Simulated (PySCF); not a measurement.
**C$_{2}$H$_{7}$FS: geometry relaxation**

C$_{2}$H$_{7}$FS, computed with PBE0-D3(BJ)/def2-SVPD geometry optimisation, gas phase (PySCF 2.14.0).

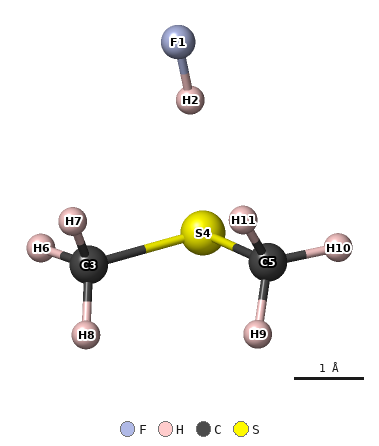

*The input geometry (ball-and-stick view, seen at a tilt; atoms are numbered from 1 in the order of the input).*

Bond lengths as drawn: C–H 1.05 to 1.10 Å, C–S 1.83 Å and F–H 0.99 Å.

**Input**
```
{"job": {"xc": "PBE0", "basis": "def2-SVPD", "d3": "d3bj", "grid": 2, "kind": "geom", "shake": 0.01}, "charge": 0, "multiplicity": 1, "parts": [{"atoms": "0-1", "charge": 0, "multiplicity": 1}, {"atoms": "2-10", "charge": 0, "multiplicity": 1}]}
F     -0.079710    -0.615169    -0.325714
H     -0.968501    -0.189323    -0.414116
C     -3.392996    -0.999448     0.784082
S     -2.935346     0.110071    -0.595463
C     -3.149134    -1.084597    -1.968264
H     -3.270132    -0.414790     1.702374
H     -2.673906    -1.838285     0.799919
H     -4.382379    -1.335292     0.683322
H     -4.171808    -1.434609    -1.962457
H     -2.922121    -0.544203    -2.863012
H     -2.458319    -1.903417    -1.814914
```

The first line tells a small driver script what to run in PySCF; the rest is the geometry in Å.

Hardware: 1 CPU thread, shared host.

Command:
```bash
OMP_NUM_THREADS=1 python <driver script> task.json out
```

**Log**
```
step   0  E = -577.89226635  max force = 0.044551
step   1  E = -577.89604627  max force = 0.012941
step   2  E = -577.89685261  max force = 0.000939
step   3  E = -577.89689048  max force = 0.000441
step   4  E = -577.89689883  max force = 0.000390
optimisation converged
```

**Trajectory as extended XYZ (Å, eV, eV/Å), 5 frames, from step=0 to step=4**
```
11
Properties=species:S:1:pos:R:3:forces:R:3 step=0 energy=-15725.24954
F    -0.0797   -0.6152   -0.3257   -1.1941   0.6417  -0.1206
H    -0.9685   -0.1893   -0.4141    1.2029  -0.7100   0.1266
C    -3.3930   -0.9994    0.7841    2.2909   0.7508  -0.1364
S    -2.9354    0.1101   -0.5955   -0.3654  -0.4220  -0.0042
C    -3.1491   -1.0846   -1.9683    0.1531   0.5485   1.3105
H    -3.2701   -0.4148    1.7024   -0.0695  -0.0262   0.0762
H    -2.6739   -1.8383    0.7999   -0.2496   0.0853   0.0780
H    -4.3824   -1.3353    0.6833   -1.7328  -0.5657  -0.1833
H    -4.1718   -1.4346   -1.9625   -0.5379  -0.1866  -0.1465
H    -2.9221   -0.5442   -2.8630    0.1641   0.3281  -0.9091
H    -2.4583   -1.9034   -1.8149    0.3382  -0.4440  -0.0911
11
Properties=species:S:1:pos:R:3:forces:R:3 step=1 energy=-15725.35239
F    -0.0207   -0.3092   -0.3230    0.6654  -0.1807   0.0699
H    -0.9492   -0.2680   -0.4139   -0.6152   0.2865  -0.0726
C    -3.3984   -1.0967    0.7945   -0.1133   0.0108  -0.0610
S    -3.0127   -0.0206   -0.6017    0.0895   0.0372   0.0290
C    -3.1909   -1.1926   -1.9607   -0.0712  -0.0473   0.0012
H    -3.2853   -0.5035    1.7096    0.0111   0.0193   0.0080
H    -2.7114   -1.9505    0.8327    0.0395  -0.0590   0.0189
H    -4.4353   -1.4508    0.7216   -0.0151  -0.0339   0.0444
H    -4.2246   -1.5640   -2.0085    0.0368  -0.0170  -0.0380
H    -2.9584   -0.6551   -2.8895   -0.0013  -0.0185   0.0307
H    -2.4920   -2.0333   -1.8458   -0.0264   0.0026  -0.0305
11
Properties=species:S:1:pos:R:3:forces:R:3 step=2 energy=-15725.37434
F    -0.0150   -0.3710   -0.3206    0.0044   0.0149  -0.0028
H    -0.9342   -0.1627   -0.4174   -0.0219  -0.0431   0.0013
C    -3.4122   -1.1193    0.7995    0.0377  -0.0049  -0.0224
S    -3.0109   -0.0498   -0.5990   -0.0483   0.0301  -0.0046
C    -3.2015   -1.2154   -1.9648    0.0346  -0.0013   0.0212
H    -3.2964   -0.5164    1.7089   -0.0002  -0.0038   0.0040
H    -2.7246   -1.9747    0.8490    0.0012  -0.0019   0.0029
H    -4.4498   -1.4735    0.7343   -0.0046   0.0080  -0.0116
H    -4.2349   -1.5835   -2.0219   -0.0054   0.0123   0.0116
H    -2.9651   -0.6707   -2.8875    0.0000  -0.0045  -0.0020
H    -2.5066   -2.0598   -1.8613    0.0025  -0.0058   0.0023
11
Properties=species:S:1:pos:R:3:forces:R:3 step=3 energy=-15725.37537
F    -0.0156   -0.3661   -0.3218   -0.0227  -0.0055  -0.0034
H    -0.9394   -0.1769   -0.4168   -0.0006   0.0021  -0.0002
C    -3.4085   -1.1143    0.7949    0.0075   0.0043   0.0057
S    -3.0155   -0.0378   -0.5997    0.0068  -0.0026   0.0021
C    -3.1981   -1.2103   -1.9598    0.0073   0.0047  -0.0075
H    -3.2936   -0.5161    1.7075   -0.0012  -0.0054   0.0057
H    -2.7190   -1.9687    0.8394    0.0012   0.0046  -0.0031
H    -4.4455   -1.4703    0.7281   -0.0006  -0.0001  -0.0001
H    -4.2317   -1.5779   -2.0161   -0.0006   0.0011  -0.0001
H    -2.9600   -0.6714   -2.8854    0.0012  -0.0060  -0.0048
H    -2.5038   -2.0546   -1.8494    0.0015   0.0028   0.0057
11
Properties=species:S:1:pos:R:3:forces:R:3 step=4 energy=-15725.37559
F    -0.0213   -0.3686   -0.3230    0.0155  -0.0142   0.0007
H    -0.9447   -0.1775   -0.4172   -0.0200   0.0104  -0.0027
C    -3.4031   -1.1123    0.7948   -0.0009   0.0015   0.0057
S    -3.0105   -0.0344   -0.5989   -0.0086   0.0003   0.0001
C    -3.1921   -1.2083   -1.9581   -0.0019   0.0008  -0.0059
H    -3.2900   -0.5166    1.7092    0.0012  -0.0006  -0.0004
H    -2.7129   -1.9660    0.8378    0.0029   0.0014  -0.0015
H    -4.4398   -1.4694    0.7262    0.0026  -0.0001   0.0009
H    -4.2263   -1.5748   -2.0144    0.0031  -0.0001  -0.0011
H    -2.9526   -0.6728   -2.8853    0.0037  -0.0009   0.0010
H    -2.4991   -2.0531   -1.8442    0.0025   0.0015   0.0032
```

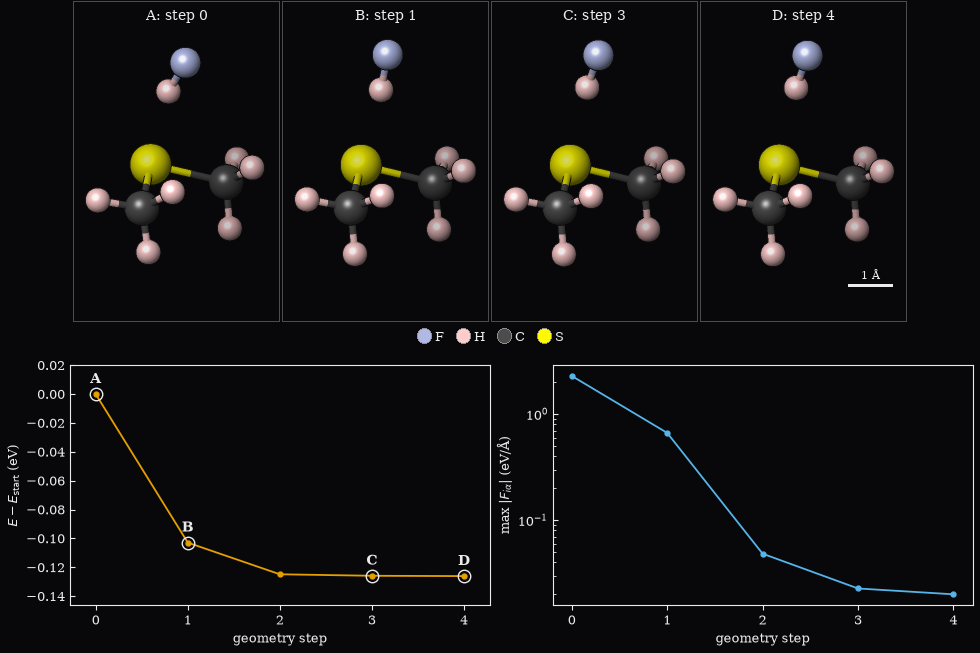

*Frames of the relaxation (ball-and-stick view, seen at a tilt) above the curves, on which the letters mark them (steps are counted from 0).*

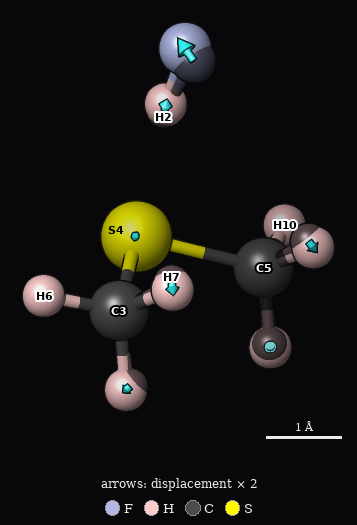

*Start (faint) and end (solid) with the displacements as teal arrows, magnified 2 times (ball-and-stick view, seen at a tilt). The two geometries are laid on each other by the best rigid fit.*

The energy falls by 0.126 eV in 4 geometry steps. Largest force component: 2.3 eV/Å at the start, 0.02 eV/Å at the end. F1 moves most after the best rigid fit: 0.21 Å. By element the largest moves are F 0.21 Å, H 0.11 Å, S 0.05 Å, C 0.02 Å. Distances before and after: C3–H8 1.050 → 1.099 Å, F1–H2 0.990 → 0.948 Å, C5–H10 1.070 → 1.097 Å, C3–S4 1.829 → 1.805 Å. Among the angles that change: S4–C5–H11 108.2° → 111.0°, H9–C5–H10 111.6° → 109.0°, H10–C5–H11 111.4° → 109.0°. (Atoms are counted from 1 in the order of the input.)

**Summary**

| quantity | value |
| --- | --- |
| outcome | converged |
| total energy | −577.896899 hartree |
| dipole moment | 3.81 D |
| point group | Cs |
| wall time | 36 s |
| peak memory | 0.68 GiB |

Hardware: one thread of Arm Neoverse V1. The machine was shared with other jobs.
